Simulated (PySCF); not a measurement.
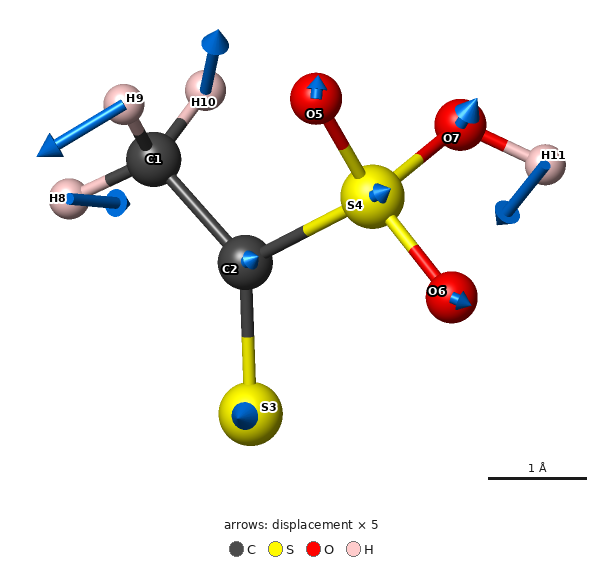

This is a relaxation of C₂H₄O₃S₂. The starting structure is drawn; blue arrows show the displacements, magnified 5 times. The two geometries are superimposed by the best rigid fit.

A ball-and-stick model, seen at a tilt.

The start comes from GFN2-xTB.

The calculation used PySCF, PBE0-D3(BJ)/def2-SVP geometry optimisation, gas phase. 

What happened in the run?

Answer. After 10 geometry steps the energy has fallen by 2.11 kcal/mol. The atom that moves furthest after the best rigid fit is H11 (0.23 Å). Largest moves by element: H 0.23 Å, S 0.09 Å, O 0.08 Å, C 0.04 Å. Some distances before and after: S4–O5 1.426 → 1.446 Å, C1–C2 1.466 → 1.485 Å, O7–H11 0.959 → 0.970 Å, C1–H10 1.092 → 1.103 Å. Among the angles between lasting bonds that change: O5–S4–O6 119.8° → 123.0°, O5–S4–O7 108.5° → 106.1°, S4–O7–H11 109.7° → 107.5°. Cost: 74 s on 1 thread of Arm Neoverse V1, with other jobs on the host.
